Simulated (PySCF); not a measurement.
# CH4AlCl (SMILES [CH3][AlH][Cl]), step by step

We compute an energy scan (HF-D3(0)/6-31G), then an energy scan (revPBE0-D3(op)/pc-0) of CH4AlCl. Input form: a Python script.

Program for the calculation: PySCF 2.14.0.

### 1 Starting point

The species is CH4AlCl (7 atoms), typed as a singlet with charge 0. As SMILES, `[CH3][AlH][Cl]`. Geometry: relaxed at PBE0-D4/def2-TZVP.

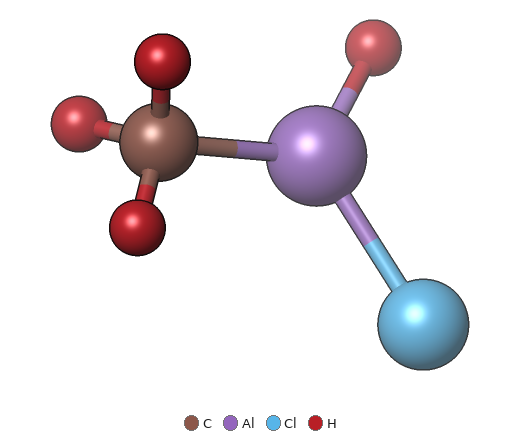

Viewed from a chosen angle; carbon brown, aluminium purple, chlorine blue, hydrogen red.

### 2 An energy scan at HF-D3(0)/6-31G (IEF-PCM carbontetrachloride, max memory mb 1860) (run 1)

Contents of input.xyz:

```xyz
7

C     -0.712200     0.523000    -0.285500
Al     0.857100    -0.506700     0.197600
Cl     0.695700    -2.008100     1.663900
H     -0.538800     1.590300    -0.112400
H     -1.598400     0.225700     0.277700
H     -0.932100     0.413800    -1.352500
H      2.289900    -0.306000    -0.434600
```

Contents of run.py:

```python
import numpy
from pyscf import gto, scf, solvent
from scipy.spatial.transform import Rotation

mol = gto.M(
    atom='input.xyz',
    max_memory=1860,
    verbose=3,
    spin=0,
    basis='6-31g',
)

x0 = mol.atom_coords(unit='angstrom')
axis = x0[0] - x0[1]
r0 = 121.416  # dihedral 3-2-1-4 of the start, degrees
axis /= numpy.linalg.norm(axis)
dm = None
scan, good = [], []
for r in [0, 20, 40, 60, 80, 100, 120, 140, 160, 180]:
    xyz = x0.copy()
    xyz[[0, 3, 4, 5]] = Rotation.from_rotvec(axis * numpy.radians(r - r0)).apply(x0[[0, 3, 4, 5]] - x0[0]) + x0[0]
    mol.set_geom_(xyz, unit='angstrom')
    mf = scf.RHF(mol)
    mf = mf.PCM()
    mf.with_solvent.method = 'IEF-PCM'
    mf.with_solvent.eps = 2.228
    mf.disp = 'd3zero'
    mf.kernel(dm0=dm)
    dm = mf.make_rdm1()
    etot = mf.e_tot
    scan.append((r, etot))
    good.append(mf.converged)
    print('dihedral = %.1f deg   E = %.8f Eh   converged: %s' % (r, etot, good[-1]))

e0 = min(e for r, e in scan)
print('angle   E - Emin (kcal/mol)')
for r, e in scan:
    print('%6.3f %10.3f' % (r, (e - e0) * 627.5095))
```

Started as:

```bash
$ OMP_NUM_THREADS=1 python run.py
```

What it wrote:

```text
WARN: PCM is an experimental feature. It is still in testing.
Features and APIs may be changed in the future.

converged SCF energy = -741.603518612845
dihedral = 0.0 deg   E = -741.60351861 Eh   converged: True

WARN: PCM is an experimental feature. It is still in testing.
Features and APIs may be changed in the future.

converged SCF energy = -741.603539573507
dihedral = 20.0 deg   E = -741.60353957 Eh   converged: True

WARN: PCM is an experimental feature. It is still in testing.
Features and APIs may be changed in the future.

converged SCF energy = -741.603662655272
dihedral = 40.0 deg   E = -741.60366266 Eh   converged: True

WARN: PCM is an experimental feature. It is still in testing.
Features and APIs may be changed in the future.

converged SCF energy = -741.603782152704
dihedral = 60.0 deg   E = -741.60378215 Eh   converged: True

WARN: PCM is an experimental feature. It is still in testing.
Features and APIs may be changed in the future.

converged SCF energy = -741.603817364272
dihedral = 80.0 deg   E = -741.60381736 Eh   converged: True

WARN: PCM is an experimental feature. It is still in testing.
Features and APIs may be changed in the future.

converged SCF energy = -741.603784714266
dihedral = 100.0 deg   E = -741.60378471 Eh   converged: True

WARN: PCM is an experimental feature. It is still in testing.
Features and APIs may be changed in the future.

converged SCF energy = -741.603756812471
dihedral = 120.0 deg   E = -741.60375681 Eh   converged: True

WARN: PCM is an experimental feature. It is still in testing.
Features and APIs may be changed in the future.

converged SCF energy = -741.603778614533
dihedral = 140.0 deg   E = -741.60377861 Eh   converged: True

WARN: PCM is an experimental feature. It is still in testing.
Features and APIs may be changed in the future.

converged SCF energy = -741.60381459424
dihedral = 160.0 deg   E = -741.60381459 Eh   converged: True

WARN: PCM is an experimental feature. It is still in testing.
Features and APIs may be changed in the future.

converged SCF energy = -741.603791548106
dihedral = 180.0 deg   E = -741.60379155 Eh   converged: True
angle   E - Emin (kcal/mol)
 0.000      0.187
20.000      0.174
40.000      0.097
60.000      0.022
80.000      0.000
100.000      0.020
120.000      0.038
140.000      0.024
160.000      0.002
180.000      0.016
```

Run time: 3 min. Hardware: 1 thread of Intel Xeon at 2.50GHz (Skylake/Cascade Lake), shared host; peak memory 0.28 GiB.

The scan, from its lowest point:

```
Cl3–Al2–C1–H4 (°)  energy (kJ/mol)
            0.000              0.8
           20.000              0.7
           40.000              0.4
           60.000              0.1
           80.000              0.0
          100.000              0.1
          120.000              0.2
          140.000              0.1
          160.000              0.0
          180.000              0.1
```

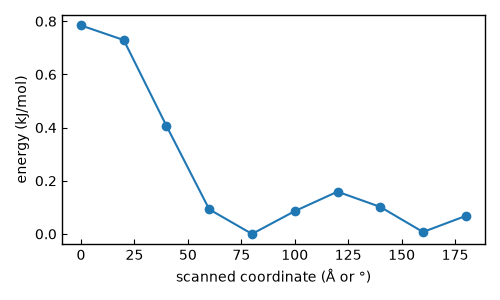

Energy along the scan.

### 3 An energy scan at revPBE0-D3(op)/pc-0 (max memory mb 1860) (run 2)

Contents of calc.py:

```python
import numpy
from pyscf import gto, dft
from scipy.spatial.transform import Rotation

mol = gto.M(
    atom=[
    ('C', (-0.712200, 0.523000, -0.285500)),
    ('Al', (0.857100, -0.506700, 0.197600)),
    ('Cl', (0.695700, -2.008100, 1.663900)),
    ('H', (-0.538800, 1.590300, -0.112400)),
    ('H', (-1.598400, 0.225700, 0.277700)),
    ('H', (-0.932100, 0.413800, -1.352500)),
    ('H', (2.289900, -0.306000, -0.434600)),
],
    basis='pc-0',
    verbose=3,
    charge=0,
    max_memory=1860,
)

x0 = mol.atom_coords(unit='angstrom')
axis = x0[0] - x0[1]
r0 = 121.416  # dihedral 3-2-1-4 of the start, degrees
axis /= numpy.linalg.norm(axis)
dm = None
scan, good = [], []
for r in [0, 20, 40, 60, 80, 100, 120, 140, 160, 180, 200, 220, 240, 260, 280, 300, 320, 340]:
    xyz = x0.copy()
    xyz[[0, 3, 4, 5]] = Rotation.from_rotvec(axis * numpy.radians(r - r0)).apply(x0[[0, 3, 4, 5]] - x0[0]) + x0[0]
    mol.set_geom_(xyz, unit='angstrom')
    mf = dft.RKS(mol, xc='revpbe0')
    mf.disp = 'd3op'
    mf.kernel(dm0=dm)
    dm = mf.make_rdm1()
    e_final = mf.e_tot
    scan.append((r, e_final))
    good.append(mf.converged)
    print('dihedral = %.1f deg   E = %.8f Eh   converged: %s' % (r, e_final, good[-1]))

e0 = min(e for r, e in scan)
print('angle   E - Emin (kcal/mol)')
for r, e in scan:
    print('%6.3f %10.3f' % (r, (e - e0) * 627.5095))
```

Started as:

```bash
$ OMP_NUM_THREADS=1 python calc.py
```

What it wrote:

```text
converged SCF energy = -742.654617276943
dihedral = 0.0 deg   E = -742.65461728 Eh   converged: True
converged SCF energy = -742.654597634116
dihedral = 20.0 deg   E = -742.65459763 Eh   converged: True
converged SCF energy = -742.654622433551
dihedral = 40.0 deg   E = -742.65462243 Eh   converged: True
converged SCF energy = -742.654690114171
dihedral = 60.0 deg   E = -742.65469011 Eh   converged: True
converged SCF energy = -742.654764973134
dihedral = 80.0 deg   E = -742.65476497 Eh   converged: True
converged SCF energy = -742.654823244493
dihedral = 100.0 deg   E = -742.65482324 Eh   converged: True
converged SCF energy = -742.654845247006
dihedral = 120.0 deg   E = -742.65484525 Eh   converged: True
converged SCF energy = -742.654828034964
dihedral = 140.0 deg   E = -742.65482803 Eh   converged: True
converged SCF energy = -742.654771314326
dihedral = 160.0 deg   E = -742.65477131 Eh   converged: True
converged SCF energy = -742.654699957206
dihedral = 180.0 deg   E = -742.65469996 Eh   converged: True
converged SCF energy = -742.654635042478
dihedral = 200.0 deg   E = -742.65463504 Eh   converged: True
converged SCF energy = -742.654604317151
dihedral = 220.0 deg   E = -742.65460432 Eh   converged: True
converged SCF energy = -742.654622183039
dihedral = 240.0 deg   E = -742.65462218 Eh   converged: True
converged SCF energy = -742.654673078426
dihedral = 260.0 deg   E = -742.65467308 Eh   converged: True
converged SCF energy = -742.654720917224
dihedral = 280.0 deg   E = -742.65472092 Eh   converged: True
converged SCF energy = -742.654743161249
dihedral = 300.0 deg   E = -742.65474316 Eh   converged: True
converged SCF energy = -742.654722519419
dihedral = 320.0 deg   E = -742.65472252 Eh   converged: True
converged SCF energy = -742.654669879702
dihedral = 340.0 deg   E = -742.65466988 Eh   converged: True
angle   E - Emin (kcal/mol)
 0.000      0.143
20.000      0.155
40.000      0.140
60.000      0.097
80.000      0.050
100.000      0.014
120.000      0.000
140.000      0.011
160.000      0.046
180.000      0.091
200.000      0.132
220.000      0.151
240.000      0.140
260.000      0.108
280.000      0.078
300.000      0.064
320.000      0.077
340.000      0.110
```

Run time: 2 min. Hardware: 1 thread of Intel Xeon at 2.50GHz (Skylake/Cascade Lake), shared host; peak memory 0.24 GiB.

The scan, from its lowest point:

```
Cl3–Al2–C1–H4 (°)  energy (kJ/mol)
            0.000              0.6
           20.000              0.7
           40.000              0.6
           60.000              0.4
           80.000              0.2
          100.000              0.1
          120.000              0.0
          140.000              0.0
          160.000              0.2
          180.000              0.4
          200.000              0.6
          220.000              0.6
          240.000              0.6
          260.000              0.5
          280.000              0.3
          300.000              0.3
          320.000              0.3
          340.000              0.5
```

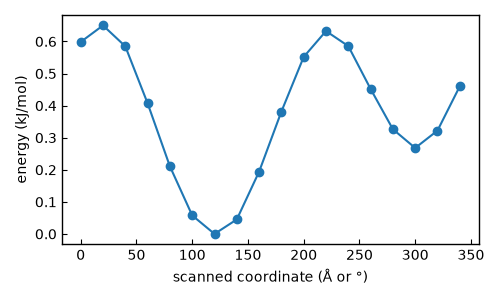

Energy along the scan.
